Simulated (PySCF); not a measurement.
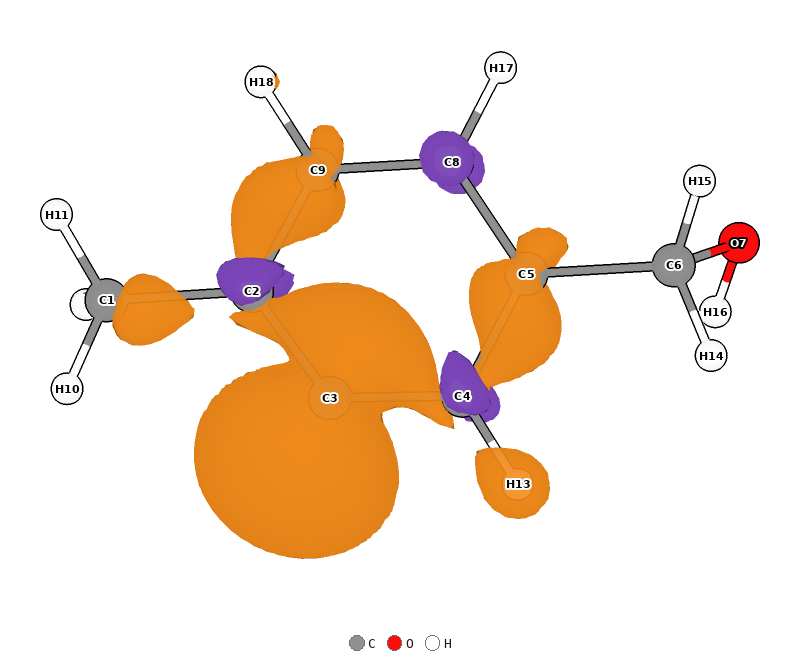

Figure 1: C8H9O (SMILES Cc1[c]cc(CO)cc1) (doublet). Isosurfaces of the spin density (α minus β) at +0.02 (orange) and −0.02 e/Å³ (purple), seen across its widest extent.

Geometry: GFN2-xTB.

These are results of PySCF, UKS B3LYP, pcH-1 on C H O, non-relativistic, mean-field spin-orbit, GIAO, not measurements.

```csv
atom,x (Å),y (Å),z (Å)
C,3.1158,-0.5214,0.1547
C,1.6520,-0.2496,-0.0067
C,0.8834,-0.8277,-0.9801
C,-0.4495,-0.6289,-1.1664
C,-1.1110,0.2436,-0.2959
C,-2.5968,0.4686,-0.4203
O,-3.3252,-0.2004,0.5891
C,-0.3777,0.8511,0.7146
C,0.9753,0.6144,0.8607
H,3.5478,-0.8581,-0.7840
H,3.6381,0.3719,0.4901
H,3.2684,-1.3028,0.8997
H,-0.9928,-1.1175,-1.9630
H,-2.9435,0.1531,-1.4152
H,-2.8323,1.5281,-0.2885
H,-3.1103,-1.1394,0.5531
H,-0.8823,1.5204,1.3965
H,1.5319,1.1011,1.6499
```

Describe the spin distribution.

Answer. The unpaired spin (1 electron) lies mostly on C3 (about 0.8), in electrons by Hirshfeld's partition.

The PySCF run behind this (18 atoms in its input) needed 80 s of wall time on one thread of AMD EPYC 7B13, with a peak memory of 1.1 GiB. The host was shared with other jobs.
